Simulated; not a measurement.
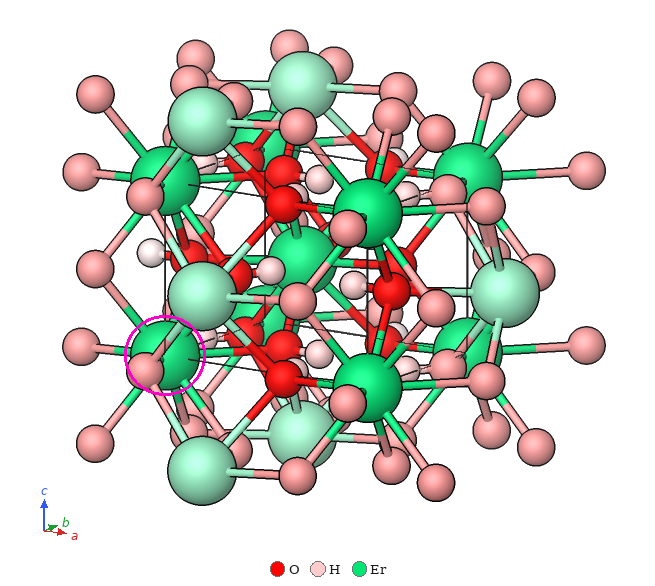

The figure gives a ball-and-stick picture of the atoms, viewed slightly off an axis. One simulation cell is framed, with atoms on its boundary repeated. Periodic images bonded to atoms of the box are shown as well, in fainter colours.

The lattice constants are a = 6.20 Å, b = 6.17 Å, c = 3.56 Å, α = 89.83°, β = 90.83°, γ = 119.53°.

The composition is Er$_{2}$H$_{5}$O$_{6}$.

What surrounds each H atom?

Answer. Each H has one O at about 0.8 to 1.0 Å.

Look at the ringed atom: what is it and what does it bond to?

Answer. It is an erbium atom, bonded to nine O at about 2.3 to 2.5 Å.

In how many dimensions do the bonds extend?

Answer. The bonds build a three-dimensional framework.

The geometry is that of a known structure type with a point defect put in, with the atoms shaken, without relaxation. A calculation with the program used it as input.

At this level of theory the cell isn't at rest (forces up to 11.8 eV/Å), so its distances can differ from those at equilibrium, the more so the softer the solid.

The run behind this (13 atoms in its input) took 3.4 min on one thread (processor not recorded). The program was a development build.
